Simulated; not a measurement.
**Run report: W4Te8O, single-point calculation (part 1 of 2)**

System: W4Te8O (slab, 13 atoms in the cell).
Method: DFT, PBE, dispersion d3bj, plane waves, PAW, PAW set soft_1, spin-polarised.

Figures and captions count atoms from 1; the log counts them from 0 in places.

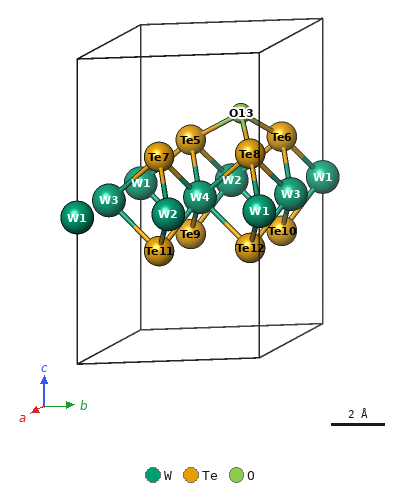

Figure 1. The input geometry (ball-and-stick view of the cell of the calculation, with the vacuum cut short, seen slightly off an axis; atoms are numbered from 1 in the order of the input). An atom can appear more than once, as a periodic image. Near neighbours in the periodic cell (some may lie outside the picture): W has 6 Te at 2.73 Å; Te has 1 O at 2.34 Å and 3 W at 2.73 Å; Te has 3 W at 2.73 Å; O has 3 Te at 2.34 Å.

Input file
```yaml
crystal:
  lattice:
    - [7.0196749676, 0.0, 0.0]
    - [-3.5098374838, 6.0792168482, 0.0]
    - [0.0, 0.0, 19.1482052544]
  atoms:
    - { symbol: W, position: [0.0, 0.0, 0.3041591914] }
    - { symbol: W, position: [0.0, 0.5, 0.3041591914] }
    - { symbol: W, position: [0.5, 0.0, 0.3041591914] }
    - { symbol: W, position: [0.5, 0.5, 0.3041591914] }
    - { symbol: Te, position: [0.1666666667, 0.3333333333, 0.3994215203] }
    - { symbol: Te, position: [0.1666666667, 0.8333333333, 0.3994215203] }
    - { symbol: Te, position: [0.6666666667, 0.3333333333, 0.3994215203] }
    - { symbol: Te, position: [0.6666666667, 0.8333333333, 0.3994215203] }
    - { symbol: Te, position: [0.1666666667, 0.3333333333, 0.2088968625] }
    - { symbol: Te, position: [0.1666666667, 0.8333333333, 0.2088968625] }
    - { symbol: Te, position: [0.6666666667, 0.3333333333, 0.2088968625] }
    - { symbol: Te, position: [0.6666666667, 0.8333333333, 0.2088968625] }
    - { symbol: O, position: [0.3333333333, 0.6666666667, 0.4603973721], spin: 2.0 }
kpoints:
  mp_grid: { grid: [6, 6, 1] }
hamiltonian:
  xc: pbe
  pseudopotentials: { kind: paw, paw: { folder: soft_1 } }
  dispersion: d3bj
scf:
  occupations: { method: gaussian, width: 0.05 }
  convergence: { dr2_threshold: 1.0e-05 }
output:
  forces: true
  eigenvalues: true
magnetization:
  spin_polarized: true
efield:
  axis: 3
  dipole_correction: true
  ramp_width: 0.04
```

Run on 4 threads of Intel Xeon (Granite Rapids), 32 GiB of memory available, shared host.

Launch command:
```bash
dft run input.yaml --threads 4 --pin off --max-ram 12288MiB --backend cpu --events-out ev --progress --plain --runs-dir out
```

Output
```
Warning: scf.convergence.dr2_threshold = 1e-5 eV is looser than this run's default, which is 1e-7 eV or tighter. The error in the forces grows as the threshold's square root, so leave the key out unless less accurate forces are enough
Engine: dft, x86_64-unknown-linux-gnu
Pseudopotentials: kind: paw
Pseudopotential: W, paw, valence charge 14, recommended cutoff 420 eV (normal), [file]
Pseudopotential: Te, paw, valence charge 16, recommended cutoff 420 eV (normal), [file]
Pseudopotential: O, paw, valence charge 6, recommended cutoff 420 eV (normal), [file]
Functional definition: PBE
  parameter kappa = 0.804
  parameter beta = 0.06672455060314922
  exchange = pbe_x(kappa = kappa, mu = beta*pi^2/3)
  correlation = pbe_c(beta = beta)
Crystal: 13 atoms, lattice volume = 817.133 Å³
Basis set: ecut = 420 eV, 15909 PW (Γ), exchange–correlation on 96×96×256 points (8 copies of the dense FFT grid, shifted against one another)
Bands: 116, of which v1, the nominal top of the filled ones, is band 95 counted from 1 (94 counted from 0)
Symmetry: 6 space group operations
k-points: 7 of 36 (time reversal used)
Non-local potential: W, projectors of the file, l = 0: 3, l = 1: 2, l = 2: 2, l = 3: 1
Non-local potential: Te, projectors of the file, l = 0: 2, l = 1: 2, l = 2: 2, l = 3: 1
Non-local potential: O, projectors of the file, l = 0: 2, l = 1: 2, l = 2: 1
PAW form: soft (Blöchl's): semilocal exchange-correlation on the pseudo side does not see the compensation charge
PAW one-centre angular grid: W, 590 points (default); XC on 64 Gauss nodes
PAW one-centre angular grid: Te, 590 points (default); XC on 64 Gauss nodes
PAW one-centre angular grid: O, 110 points (default); XC on 64 Gauss nodes
Initial density: superposition of atomic densities (neutral atoms: chi_scale 0, normalization atom)
Starting moments: Σ|m| = 2 μB on 1 of 13 sites
Initial wavefunctions: pseudopotential atomic-orbital guess
Functional: x = pbe(κ = 0.804, μ = 0.2195149727645171), c = pbe(β = 0.06672455060314922)
SCF iter   1: F=—  HF=-97953.488154 eV  |F-HF|=—  |Δ(HF+E_count)|=         —  Δρ=2.01e-2 (↑1.15e-2 ↓2.01e-2)  dr2=1.09e1  dr2_m=1.04e0  M=1.736 μB ∫|m|=1.783 μB  β_m=1.00  ethr=3.10e-3  p=-0.000 e·Å  D=-2.05e-6 V/Å  ΔV_dip=0.00 eV  dr2_dipole=4.75e-2  V_vac-E_F(+/−)=6.01/6.01 eV  ⟨swp⟩=8.4  Hψ=7036  notcnv=0  defer=9
Mixer restart at iter 1: flushing history
efield: sawtooth ramp at fractional position 0.8146 (placed from the atoms, in the widest stretch of the axis that holds none; the zero of the levels goes with the place), width 0.0400; the density the first Hamiltonian is built on has a dipole p = -0.000 e·Å; the dipole correction subtracts the counter field D = -2.05e-6 V/Å, which shifts the + side's vacuum level by +0.00 eV against the − side's; the planar-averaged density in the ramp window peaks in size at 2.5e-6 e/Å³
preconditioner: auto → LDOS  [metal: Δε(μ)=0.017 eV  Ē_g=7.588 eV  σ=0.050 eV  W_gap=0.19  n_scr=138 (ndim 8)  ℏωp=11.3 eV  f_vac=0.599  D(μ)=9.12/eV (n_scr^D=38)]
spin=Collinear: LDOS preconditioning applied to the charge; magnetization (m = ρ↑ − ρ↓) channel mixes plain (no charge-response kernel on spin).
SCF iter   2: F=—  HF=-97953.363485 eV  |F-HF|=—  |Δ(HF+E_count)|=         —  Δρ=1.42e-2 (↑9.14e-3 ↓1.42e-2)  dr2=3.26e0  dr2_m=6.70e-1  M=0.291 μB ∫|m|=0.509 μB  β_m=0.30  ethr=3.10e-3  p=-0.116 e·Å  D=-2.58e-2 V/Å  ΔV_dip=0.49 eV  dr2_dipole=2.19e-3  V_vac-E_F(+/−)=5.64/5.15 eV  ⟨swp⟩=2.0  Hψ=2333  notcnv=0  defer=199
Mixer restart at iter 2: flushing history
density mixer auto → msr1: a metal under ldos (density of states about μ 0.82 of a free-electron gas's, 138 screened modes)
SCF iter   3: F=—  HF=-97952.998415 eV  |F-HF|=—  |Δ(HF+E_count)|=   3.65e-1  Δρ=8.97e-3 (↑6.56e-3 ↓8.97e-3)  dr2=1.29e0  dr2_m=2.84e-1  M=0.399 μB ∫|m|=0.537 μB  β_m=0.56  ethr=1.71e-3  p=-0.154 e·Å  D=-3.42e-2 V/Å  ΔV_dip=0.65 eV  dr2_dipole=6.26e-4  V_vac-E_F(+/−)=5.50/4.84 eV  ⟨swp⟩=1.9  Hψ=1917  notcnv=0  defer=199
SCF iter   4: F=—  HF=-97952.839757 eV  |F-HF|=—  |Δ(HF+E_count)|=   1.59e-1  Δρ=4.27e-3 (↑3.43e-3 ↓4.27e-3)  dr2=7.51e-2  dr2_m=9.48e-2  M=1.504 μB ∫|m|=1.522 μB  β_m=0.57  ethr=6.77e-4  p=-0.183 e·Å  D=-4.04e-2 V/Å  ΔV_dip=0.77 eV  dr2_dipole=4.96e-3  V_vac-E_F(+/−)=5.39/4.61 eV  ⟨swp⟩=2.2  Hψ=2362  notcnv=0  defer=201
SCF iter   5: F=—  HF=-97952.861650 eV  |F-HF|=—  |Δ(HF+E_count)|=   2.19e-2  Δρ=3.59e-3 (↑3.09e-3 ↓3.59e-3)  dr2=2.52e-2  dr2_m=7.84e-2  M=1.815 μB ∫|m|=1.845 μB  β_m=0.78  ethr=3.95e-5  p=-0.201 e·Å  D=-4.45e-2 V/Å  ΔV_dip=0.85 eV  dr2_dipole=7.25e-5  V_vac-E_F(+/−)=5.42/4.56 eV  ⟨swp⟩=2.3  Hψ=2414  notcnv=0  defer=198
SCF iter   6: F=—  HF=-97952.898452 eV  |F-HF|=—  |Δ(HF+E_count)|=         —  Δρ=8.03e-4 (↑5.66e-4 ↓8.03e-4)  dr2=1.25e-2  dr2_m=1.92e-3  M=1.999 μB ∫|m|=2.103 μB  β_m=0.78  ethr=1.33e-5  p=-0.188 e·Å  D=-4.16e-2 V/Å  ΔV_dip=0.80 eV  dr2_dipole=1.07e-3  V_vac-E_F(+/−)=5.34/4.54 eV  ⟨swp⟩=2.6  Hψ=3274  notcnv=0  defer=199
SCF iter   7: F=—  HF=-97952.898092 eV  |F-HF|=—  |Δ(HF+E_count)|=   3.59e-4  Δρ=3.12e-4 (↑3.12e-4 ↓2.95e-4)  dr2=3.00e-3  dr2_m=4.41e-4  M=2.000 μB ∫|m|=2.137 μB  β_m=0.69  ethr=6.58e-6  p=-0.208 e·Å  D=-4.60e-2 V/Å  ΔV_dip=0.88 eV  dr2_dipole=3.06e-4  V_vac-E_F(+/−)=5.36/4.48 eV  ⟨swp⟩=2.1  Hψ=2900  notcnv=0  defer=199
SCF iter   8: F=—  HF=-97952.897426 eV  |F-HF|=—  |Δ(HF+E_count)|=   6.66e-4  Δρ=1.24e-4 (↑1.24e-4 ↓1.16e-4)  dr2=1.85e-4  dr2_m=9.29e-5  M=2.000 μB ∫|m|=2.137 μB  β_m=0.70  ethr=1.58e-6  p=-0.201 e·Å  D=-4.46e-2 V/Å  ΔV_dip=0.85 eV  dr2_dipole=1.96e-6  V_vac-E_F(+/−)=5.35/4.50 eV  ⟨swp⟩=2.5  Hψ=2885  notcnv=0  defer=199
SCF iter   9: F=—  HF=-97952.897454 eV  |F-HF|=—  |Δ(HF+E_count)|=   2.75e-5  Δρ=5.74e-5 (↑5.74e-5 ↓5.25e-5)  dr2=3.82e-5  dr2_m=1.84e-5  M=2.000 μB ∫|m|=2.142 μB  β_m=0.66  ethr=9.72e-8  p=-0.202 e·Å  D=-4.48e-2 V/Å  ΔV_dip=0.86 eV  dr2_dipole=9.33e-7  V_vac-E_F(+/−)=5.35/4.50 eV  ⟨swp⟩=3.0  Hψ=3273  notcnv=0  defer=199
SCF iter  10: F=—  HF=-97952.897463 eV  |F-HF|=—  |Δ(HF+E_count)|=   9.77e-6  Δρ=3.13e-5 (↑3.12e-5 ↓3.13e-5)  dr2=4.66e-6  dr2_m=6.93e-6  M=2.000 μB ∫|m|=2.145 μB  β_m=0.74  ethr=2.01e-8  p=-0.202 e·Å  D=-4.48e-2 V/Å  ΔV_dip=0.86 eV  dr2_dipole=6.80e-8  V_vac-E_F(+/−)=5.35/4.50 eV  ⟨swp⟩=2.1  Hψ=2901  notcnv=0  defer=199
SCF iter  11: F=—  HF=-97952.897466 eV  |F-HF|=—  |Δ(HF+E_count)|=   2.21e-6  Δρ=1.54e-5 (↑1.24e-5 ↓1.54e-5)  dr2=3.25e-6  dr2_m=1.21e-6  M=2.000 μB ∫|m|=2.147 μB  β_m=0.72  ethr=2.45e-9  p=-0.202 e·Å  D=-4.47e-2 V/Å  ΔV_dip=0.86 eV  dr2_dipole=1.52e-7  V_vac-E_F(+/−)=5.35/4.50 eV  ⟨swp⟩=3.0  Hψ=3241  notcnv=0  defer=199
SCF iter  12: F=-97952.897464 eV  HF=-97952.897466 eV  |F-HF|=1.17e-6  |Δ(HF+E_count)|=   4.73e-8  Δρ=6.37e-6 (↑3.88e-6 ↓6.37e-6)  dr2=1.72e-6  dr2_m=9.74e-8  M=2.000 μB ∫|m|=2.148 μB  ethr=1.71e-9  p=-0.202 e·Å  D=-4.47e-2 V/Å  ΔV_dip=0.86 eV  dr2_dipole=1.23e-7  V_vac-E_F(+/−)=5.35/4.50 eV  ⟨swp⟩=13.5  Hψ=9220  notcnv=0
SCF 1 converged in 12 iterations: F = -97952.897464 eV  dr2 = 1.72e-6
  greatest PAW one-centre occupation: 0.999 electrons in one spin orbital (limit 2), on the W atom at site 0 (counted from 0), in its partial waves of l = 0
```

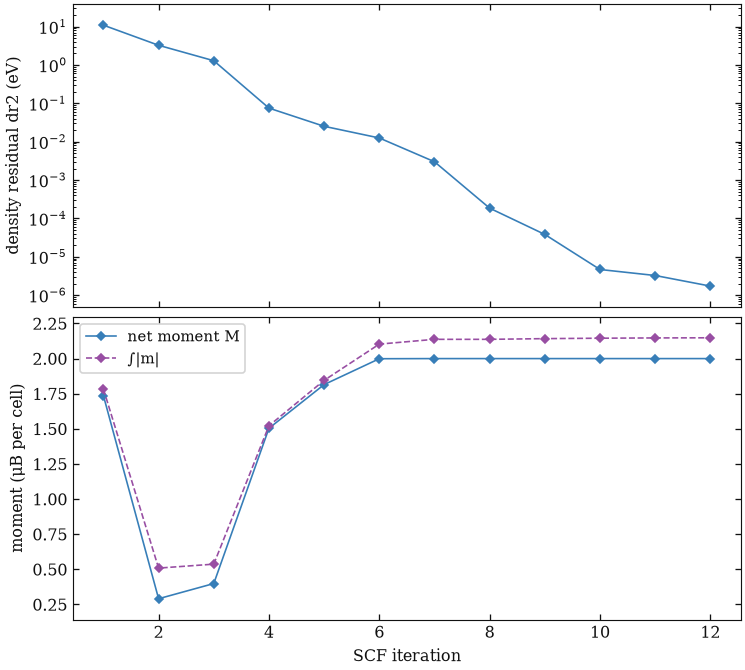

Figure 2. Convergence of the self-consistent field: density residual dr2 and magnetic moment against the SCF iteration. The residual falls at every step. The net moment goes from 1.7 to 2.0 μB per cell, with excursions between 0.3 and 2.0 on the way.

```
SCF converged after 12 iterations
Magnetization: 1.9997 μB (95.9999 up, 94.0001 down)
Absolute magnetization: 2.1564 μB (∫|ρ↑−ρ↓|, with the PAW one-centre terms)
Spin contamination: 0.0222 ħ² per cell (⟨S²⟩ above its minimum at these occupations)
Per-site moments (μB) at R_I (Å): [(0.5161543122444037, 1.124671254332516), (0.006175602492969319, 1.124671254332516), (0.00617560249296925, 1.124671254332516), (0.006175602492969248, 1.124671254332516), (0.04451977660735565, 0.964717340277283), (0.0445197766073557, 0.9647173402772828), (0.02563134217070453, 1.124671254332516), (0.044519776607355836, 0.9647173402772835), (0.014292871745941826, 1.124671254332516), (0.014292871745941975, 1.124671254332516), (0.030735004094799907, 1.124671254332516), (0.01429287174594185, 1.124671254332516), (0.6474692975773473, 0.9647173402772828)]
Free energy (F): -97952.897464 eV
Harris-Foulkes:  -97952.897466 eV  (|F-HF|=1.17e-6)
Internal energy: -97952.893179 eV  (E = F + TS)
E sigma→0 (E₀):  -97952.895321 eV
Entropy (-TS):   -0.004286 eV (-0.330 meV/atom)
Fermi energy:    1.704761 eV
Dipole field:    D = -0.044938 V/Å  (p = -0.202929 e·Å, saw-weighted, corrected)
Work function:   Φ+ = 5.3537 eV   Φ− = 4.4932 eV
Levels:          The Fermi level and band energies are counted from a zero that moves with the ramp; work functions are not
--- Per-component energies (eV) ---
  E_band       = -4517.790953
  E_kinetic    = 3238.457576
  E_local      = -134041.765338  (includes V_loc(G=0)·N_el)
  E_nonlocal   = 483.390128
  E_hartree    = 65750.932683
  E_xc         = -2120.633468
  E_vxc        = -1830.775175  (∫ρ·V_xc dr)
  E_paw        = -71847.092478  (= ΣΔE_a)
  E_vpaw       = -3865.031731  (= ΣTr[D̂ρ^β])
  E_aug_tail   = 0.002008  (compensation charges beyond the density's cutoff)
  E_efield     = 0.004560  (sawtooth field / dipole correction)
  E_vefield    = -4.168750  (∫n·V_field dr)
  E_ewald      = 40588.626533
  E_disp       = -4.815382  (pairwise vdW)
  E_smearing   = -0.004286  (= −TS)
  E_closure    = 0.000000  (closes the sum)
  Σ components = -97952.897464   (vs F -97952.897464, Δ=0.00e0)
```

Timing: the run behind this (13 atoms in its input) needed 21 s of wall time on 4 threads of Intel Xeon 6975P-C (Granite Rapids). The machine was shared with other jobs. The program was a development build.
